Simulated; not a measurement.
# Structure of Rb₃Sb

Rb₃Sb (space group Pm3̄m, No. 221); a = 7.110 Å. Cell and atoms were relaxed with PBEsol.

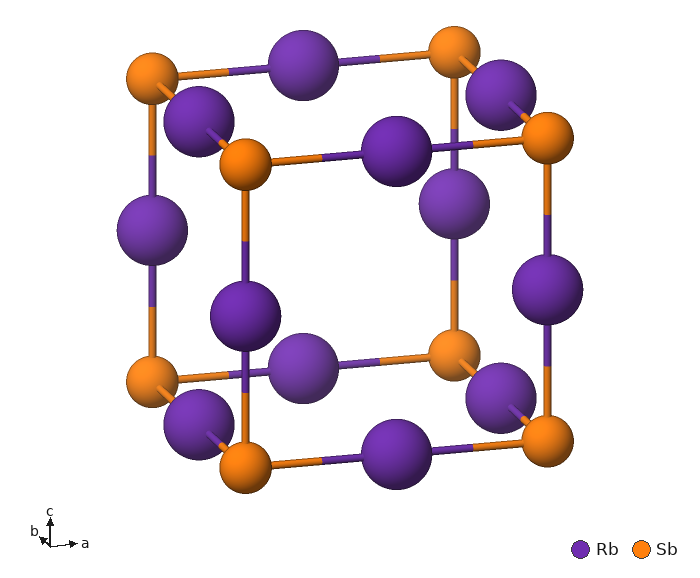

Each Rb has two Sb neighbours, 3.55 Å away, in a straight line. Each Sb is bound to six Rb. The bonds link all atoms into one three-dimensional net.

The conventional cell holds 1 formula unit in 359.4 Å³, which makes a density of 1.75 g/cm³. This arrangement was built for the calculation; it isn't taken from a measured crystal.

The run (cell relaxation, PBEsol, Rb3Sb, 4 atoms, k-mesh 6×6×6, cutoff 420 eV) took 7.2 s on 4 threads of Arm Neoverse V1, shared host.
